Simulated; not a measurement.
**Run report: CH4NS2 (charge +1), geometry relaxation**

System: CH4NS2, charge +1.
Method: RKS PBE0-D4/def2-SVPD.

Figures and captions count atoms from 1; the log counts them from 0 in places.

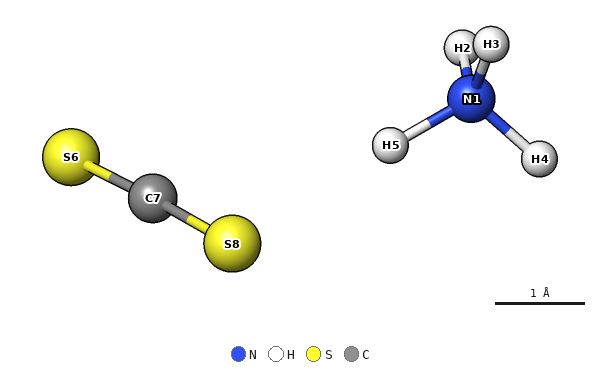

**Figure 1.** The starting structure (ball-and-stick view, seen at a tilt; atoms are numbered from 1 in the order of the input). Bond lengths as drawn: C–S 1.55 to 1.59 Å and H–N 1.03 to 1.07 Å.

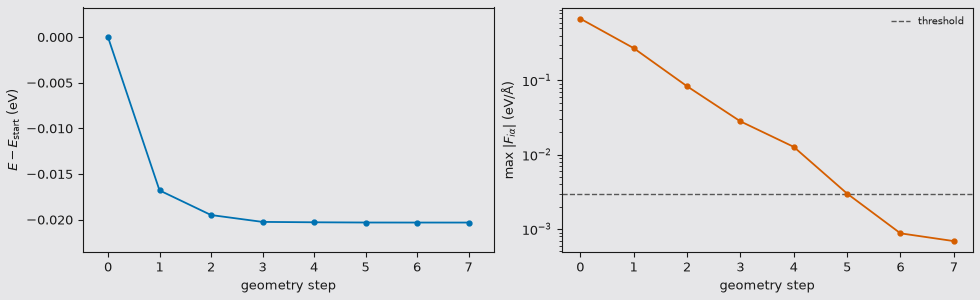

**Figure 2.** Progress of the relaxation, step by step (the first geometry is step 0 here and step 1 in the log).

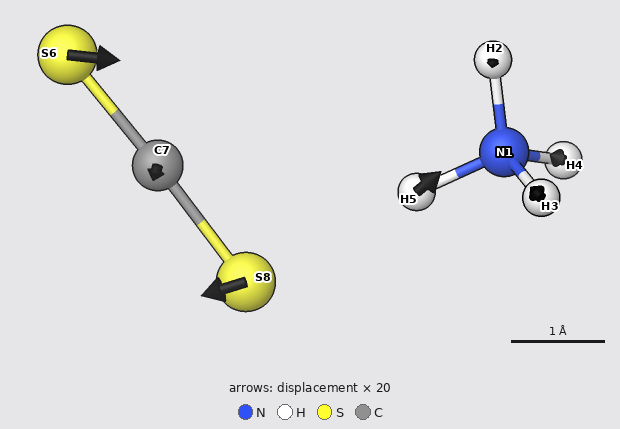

**Figure 3.** The starting structure with the displacements as black arrows, magnified 20 times (ball-and-stick view, seen at a tilt). The two geometries are laid on each other by the best rigid fit. The largest move after the best rigid fit is that of S6, 0.029 Å. Largest moves by element: S 0.029 Å, H 0.018 Å, C 0.009 Å, N 0.004 Å. Among the contacts that change: N1–H5 1.071 → 1.054 Å, S6–C7 1.554 → 1.540 Å, C7–S8 1.592 → 1.579 Å, N1–H2 1.033 → 1.025 Å. Over 7 geometry steps the energy falls by 0.020 eV. The largest force component goes from 0.68 to 0.00069 eV/Å. (Atoms are counted from 1 in the order of the input.)

These pictures come from the run below.

### Input file
```yaml
crystal:
  periodic: [false, false, false]
  atoms:
    - { symbol: "N", position_ang: [-0.023076, -0.037267, -1.430872] }
    - { symbol: H, position_ang: [0.384293, 0.911842, -1.42365] }
    - { symbol: H, position_ang: [0.617049, -0.679835, -1.9258] }
    - { symbol: H, position_ang: [-0.932434, -0.01476, -1.920935] }
    - { symbol: H, position_ang: [-0.166225, -0.377984, -0.425619] }
    - { symbol: S, position_ang: [0.571983, 1.279724, 3.211458] }
    - { symbol: C, position_ang: [0.048616, 0.085597, 2.36533] }
    - { symbol: S, position_ang: [-0.500206, -1.167317, 1.550088] }
total_charge: 1
basis:
  gaussian: { orbitals: def2-SVPD }
hamiltonian:
  xc: pbe0
  dispersion: d4
output:
  forces: true
relax:
  f_tol: 0.003
  max_steps: 120
```

Launched with:
```bash
dft run input.yaml --threads 1 --pin off --max-ram 2560MiB --backend cpu --events-out ev --progress --plain --runs-dir out
```

### Log
```
The last accepted step is kept in [file] (removed where the run ends without a failure and the disk answers)
Engine: dft, aarch64-unknown-linux-gnu
Functional definition: PBE0
  parameter a = 0.25
  parameter kappa = 0.804
  parameter beta = 0.06672455060314922
  exchange = (1 - a)*pbe_x(kappa = kappa, mu = beta*pi^2/3) + a*exact_x
  correlation = pbe_c(beta = beta)
1299 factors; integrals over basis functions are off by at most 4.0e-4 eV
mean field evaluation 1: about -24228.2737 eV, gradient 6.4e1 eV
mean field evaluation 2: about -24215.7950 eV, gradient 9.0e1 eV
mean field evaluation 4: about -24237.1674 eV, gradient 4.8e0 eV
mean field evaluation 8: about -24237.2324 eV, gradient 1.3e-1 eV
mean field -24237.23242370 eV, -890.7018629848 hartree, gradient 4.2e-5 eV, S^2 0.000000; 0 other end points of the search recorded, 0 dependent functions left out
the calculation of the forces begins
reference -24237.23247163 eV, -890.7018647462 hartree; 24, 24 occupied and 102, 102 virtual orbitals, 1299 factors
relax step   1: F+E_penalty+E_count = -24237.34499471 eV  Δ(F+E_penalty+E_count) = +0.000e0 eV  max|allowed force component| = 6.787e-1 eV/Å  Δτ_max = 0.0000 Å  (27 SCF iters, accepted)
these checks for a lower state are left out or cut short: starts, cluster_reference, orbital_swaps, neighbouring_geometries, increment
1299 factors; integrals over basis functions are off by at most 3.9e-4 eV
mean field evaluation 16: about -24237.2256 eV, gradient 3.6e0 eV
mean field -24237.24917005 eV, -890.7024784018 hartree, gradient 1.3e-5 eV, S^2 0.000000; 0 other end points of the search recorded, 0 dependent functions left out
the calculation of the forces begins
reference -24237.24921759 eV, -890.7024801487 hartree; 24, 24 occupied and 102, 102 virtual orbitals, 1299 factors
relax step   2: F+E_penalty+E_count = -24237.36178001 eV  Δ(F+E_penalty+E_count) = -1.679e-2 eV  max|allowed force component| = 2.726e-1 eV/Å  Δτ_max = 0.0256 Å  (31 SCF iters, accepted)
these checks for a lower state are left out or cut short: starts, cluster_reference, orbital_swaps, neighbouring_geometries, increment
1299 factors; integrals over basis functions are off by at most 3.9e-4 eV
mean field -24237.25170956 eV, -890.7025717271 hartree, gradient 1.3e-5 eV, S^2 0.000000; 0 other end points of the search recorded, 0 dependent functions left out
the calculation of the forces begins
reference -24237.25175691 eV, -890.7025734672 hartree; 24, 24 occupied and 102, 102 virtual orbitals, 1299 factors
relax step   3: F+E_penalty+E_count = -24237.36447865 eV  Δ(F+E_penalty+E_count) = -2.699e-3 eV  max|allowed force component| = 8.368e-2 eV/Å  Δτ_max = 0.0303 Å  (31 SCF iters, accepted)
these checks for a lower state are left out or cut short: starts, cluster_reference, orbital_swaps, neighbouring_geometries, increment
1299 factors; integrals over basis functions are off by at most 3.9e-4 eV
mean field evaluation 32: about -24237.2526 eV, gradient 7.1e-2 eV
mean field -24237.25257910 eV, -890.7026036822 hartree, gradient 1.1e-5 eV, S^2 0.000000; 0 other end points of the search recorded, 0 dependent functions left out
the calculation of the forces begins
reference -24237.25262643 eV, -890.7026054214 hartree; 24, 24 occupied and 102, 102 virtual orbitals, 1299 factors
relax step   4: F+E_penalty+E_count = -24237.36523245 eV  Δ(F+E_penalty+E_count) = -7.538e-4 eV  max|allowed force component| = 2.820e-2 eV/Å  Δτ_max = 0.0306 Å  (31 SCF iters, accepted)
these checks for a lower state are left out or cut short: starts, cluster_reference, orbital_swaps, neighbouring_geometries, increment
1299 factors; integrals over basis functions are off by at most 3.9e-4 eV
mean field -24237.25261947 eV, -890.7026051655 hartree, gradient 1.2e-5 eV, S^2 0.000000; 0 other end points of the search recorded, 0 dependent functions left out
the calculation of the forces begins
reference -24237.25266680 eV, -890.7026069049 hartree; 24, 24 occupied and 102, 102 virtual orbitals, 1299 factors
relax step   5: F+E_penalty+E_count = -24237.36527361 eV  Δ(F+E_penalty+E_count) = -4.116e-5 eV  max|allowed force component| = 1.279e-2 eV/Å  Δτ_max = 0.0080 Å  (32 SCF iters, accepted)
these checks for a lower state are left out or cut short: starts, cluster_reference, orbital_swaps, neighbouring_geometries, increment
1299 factors; integrals over basis functions are off by at most 3.9e-4 eV
mean field -24237.25261618 eV, -890.7026050448 hartree, gradient 9.8e-6 eV, S^2 0.000000; 0 other end points of the search recorded, 0 dependent functions left out
the calculation of the forces begins
reference -24237.25266350 eV, -890.7026067837 hartree; 24, 24 occupied and 102, 102 virtual orbitals, 1299 factors
relax step   6: F+E_penalty+E_count = -24237.36529938 eV  Δ(F+E_penalty+E_count) = -2.578e-5 eV  max|allowed force component| = 3.009e-3 eV/Å  Δτ_max = 0.0038 Å  (25 SCF iters, accepted)
these checks for a lower state are left out or cut short: starts, cluster_reference, orbital_swaps, neighbouring_geometries, increment
1299 factors; integrals over basis functions are off by at most 3.9e-4 eV
mean field -24237.25255571 eV, -890.7026028225 hartree, gradient 8.1e-6 eV, S^2 0.000000; 0 other end points of the search recorded, 0 dependent functions left out
the calculation of the forces begins
reference -24237.25260302 eV, -890.7026045611 hartree; 24, 24 occupied and 102, 102 virtual orbitals, 1299 factors
relax step   7: F+E_penalty+E_count = -24237.36530279 eV  Δ(F+E_penalty+E_count) = -3.411e-6 eV  max|allowed force component| = 8.782e-4 eV/Å  Δτ_max = 0.0045 Å  (25 SCF iters, accepted)
these checks for a lower state are left out or cut short: starts, cluster_reference, orbital_swaps, neighbouring_geometries, increment
1299 factors; integrals over basis functions are off by at most 3.9e-4 eV
mean field -24237.25251470 eV, -890.7026013154 hartree, gradient 1.8e-5 eV, S^2 0.000000; 0 other end points of the search recorded, 0 dependent functions left out
the calculation of the forces begins
reference -24237.25256200 eV, -890.7026030538 hartree; 24, 24 occupied and 102, 102 virtual orbitals, 1299 factors
relax step   8: F+E_penalty+E_count = -24237.36530362 eV  Δ(F+E_penalty+E_count) = -8.224e-7 eV  max|allowed force component| = 6.905e-4 eV/Å  Δτ_max = 0.0033 Å  (25 SCF iters, accepted)
1299 factors; integrals over basis functions are off by at most 3.9e-4 eV
mean field evaluation 64: about -24228.0568 eV, gradient 6.5e1 eV
mean field -24237.25251470 eV, -890.7026013154 hartree, gradient 1.8e-5 eV, S^2 0.000000; 1 other end points of the search recorded, 0 dependent functions left out
the calculation of the forces begins
reference -24237.25256200 eV, -890.7026030538 hartree; 24, 24 occupied and 102, 102 virtual orbitals, 1299 factors
Total energy: -24237.36535092 eV, -890.7067479701 hartree
Atom 0 at    -0.021674    -0.033948    -1.429797 Å, force    -0.000156    -0.000371    -0.000049 eV/Å
Atom 1 at     0.382542     0.907535    -1.422765 Å, force     0.000066     0.000151     0.000176 eV/Å
Atom 2 at     0.613196    -0.672578    -1.919367 Å, force     0.000103    -0.000038    -0.000057 eV/Å
Atom 3 at    -0.924385    -0.012432    -1.914811 Å, force    -0.000099     0.000050    -0.000053 eV/Å
Atom 4 at    -0.162242    -0.368165    -0.440641 Å, force     0.000081     0.000198     0.000065 eV/Å
Atom 5 at     0.569639     1.274774     3.182776 Å, force     0.000152     0.000350     0.000423 eV/Å
Atom 6 at     0.045218     0.077642     2.368926 Å, force    -0.000189    -0.000431    -0.000690 eV/Å
Atom 7 at    -0.502293    -1.172829     1.575680 Å, force     0.000041     0.000091     0.000187 eV/Å
Dipole moment:     0.048120     0.135706    -2.251351 e Å
```

### Trajectory as extended XYZ (Å, eV, eV/Å), 8 frames, from step=1 to step=8
```
8
Properties=species:S:1:pos:R:3:forces:R:3 step=1 energy=-24237.34499
N    -0.0231   -0.0373   -1.4309   -0.0136  -0.0323   0.0842
H     0.3843    0.9118   -1.4237   -0.1393  -0.3246   0.0002
H     0.6170   -0.6798   -1.9258   -0.2179   0.2188   0.1710
H    -0.9324   -0.0148   -1.9209    0.3095  -0.0076   0.1691
H    -0.1662   -0.3780   -0.4256    0.0677   0.1609  -0.4506
S     0.5720    1.2797    3.2115   -0.2975  -0.6787  -0.4988
C     0.0486    0.0856    2.3653    0.0749   0.1706   0.1783
S    -0.5002   -1.1673    1.5501    0.2162   0.4929   0.3466
8
Properties=species:S:1:pos:R:3:forces:R:3 step=2 energy=-24237.36178
N    -0.0214   -0.0333   -1.4308   -0.0172  -0.0406   0.1513
H     0.3835    0.9100   -1.4303   -0.0325  -0.0758   0.0033
H     0.6136   -0.6751   -1.9200   -0.0513   0.0480   0.0470
H    -0.9264   -0.0140   -1.9156    0.0704  -0.0042   0.0464
H    -0.1608   -0.3646   -0.4316    0.0276   0.0654  -0.2419
S     0.5706    1.2768    3.1893   -0.1195  -0.2726  -0.2051
C     0.0457    0.0786    2.3664    0.0077   0.0172   0.0645
S    -0.5048   -1.1785    1.5727    0.1149   0.2626   0.1345
8
Properties=species:S:1:pos:R:3:forces:R:3 step=3 energy=-24237.36448
N    -0.0238   -0.0389   -1.4329    0.0025   0.0059  -0.0710
H     0.3801    0.9019   -1.4115    0.0079   0.0182   0.0073
H     0.6132   -0.6707   -1.9270    0.0206  -0.0168  -0.0200
H    -0.9232   -0.0111   -1.9221   -0.0265   0.0033  -0.0197
H    -0.1697   -0.3861   -0.4510    0.0048   0.0111   0.0837
S     0.5687    1.2724    3.2059    0.0160   0.0365   0.0165
C     0.0494    0.0875    2.3729   -0.0060  -0.0137  -0.0046
S    -0.4947   -1.1549    1.5656   -0.0191  -0.0443   0.0079
8
Properties=species:S:1:pos:R:3:forces:R:3 step=4 energy=-24237.36523
N    -0.0217   -0.0341   -1.4327    0.0055   0.0125   0.0032
H     0.3825    0.9076   -1.4350   -0.0023  -0.0054  -0.0025
H     0.6113   -0.6767   -1.9195    0.0017  -0.0010   0.0023
H    -0.9261   -0.0167   -1.9148   -0.0019   0.0005   0.0023
H    -0.1585   -0.3598   -0.4402   -0.0042  -0.0095  -0.0049
S     0.5677    1.2700    3.1953    0.0123   0.0282   0.0079
C     0.0458    0.0789    2.3721   -0.0101  -0.0232   0.0074
S    -0.5008   -1.1692    1.5748   -0.0009  -0.0020  -0.0156
8
Properties=species:S:1:pos:R:3:forces:R:3 step=5 energy=-24237.36527
N    -0.0220   -0.0347   -1.4325   -0.0004  -0.0007   0.0038
H     0.3822    0.9068   -1.4280   -0.0008  -0.0020   0.0004
H     0.6123   -0.6744   -1.9214    0.0005   0.0002   0.0012
H    -0.9251   -0.0144   -1.9169   -0.0002   0.0004   0.0012
H    -0.1617   -0.3668   -0.4423    0.0010   0.0023  -0.0056
S     0.5686    1.2722    3.1941    0.0028   0.0065  -0.0056
C     0.0463    0.0800    2.3719   -0.0056  -0.0128   0.0102
S    -0.5005   -1.1687    1.5752    0.0026   0.0060  -0.0056
8
Properties=species:S:1:pos:R:3:forces:R:3 step=6 energy=-24237.36530
N    -0.0219   -0.0344   -1.4319   -0.0002  -0.0006   0.0030
H     0.3823    0.9071   -1.4275    0.0001   0.0003   0.0006
H     0.6126   -0.6741   -1.9205   -0.0002  -0.0003  -0.0007
H    -0.9251   -0.0140   -1.9160   -0.0001  -0.0004  -0.0006
H    -0.1615   -0.3663   -0.4418    0.0005   0.0011  -0.0013
S     0.5690    1.2731    3.1904    0.0001   0.0002  -0.0012
C     0.0456    0.0786    2.3721   -0.0002  -0.0005   0.0011
S    -0.5011   -1.1700    1.5752    0.0001   0.0001  -0.0008
8
Properties=species:S:1:pos:R:3:forces:R:3 step=7 energy=-24237.36530
N    -0.0218   -0.0341   -1.4306    0.0001   0.0001  -0.0006
H     0.3825    0.9074   -1.4249   -0.0002  -0.0005   0.0003
H     0.6129   -0.6733   -1.9197   -0.0006   0.0004  -0.0001
H    -0.9247   -0.0132   -1.9152    0.0007  -0.0001  -0.0001
H    -0.1618   -0.3672   -0.4411    0.0001   0.0003   0.0005
S     0.5693    1.2740    3.1860   -0.0003  -0.0006  -0.0004
C     0.0454    0.0780    2.3703    0.0000   0.0000  -0.0006
S    -0.5018   -1.1716    1.5753    0.0002   0.0004   0.0009
8
Properties=species:S:1:pos:R:3:forces:R:3 step=8 energy=-24237.36530
N    -0.0217   -0.0339   -1.4298   -0.0002  -0.0004   0.0000
H     0.3825    0.9075   -1.4228    0.0001   0.0002   0.0002
H     0.6132   -0.6726   -1.9194    0.0001   0.0000  -0.0001
H    -0.9244   -0.0124   -1.9148   -0.0001   0.0001  -0.0001
H    -0.1622   -0.3682   -0.4406    0.0001   0.0002   0.0001
S     0.5696    1.2748    3.1828    0.0002   0.0003   0.0004
C     0.0452    0.0776    2.3689   -0.0002  -0.0004  -0.0007
S    -0.5023   -1.1728    1.5757    0.0000   0.0001   0.0002
```

### Results in brief

```csv
quantity,value
outcome,converged
total energy,−24237.3654 eV
mean-field energy,−24237.2526 eV
largest force (length of the vector) at the end,0.001 eV/Å
hardware,"1 thread of Arm Neoverse N1, 98 GiB of memory available, shared host"
wall time,90 s
peak memory,0.29 GiB
```
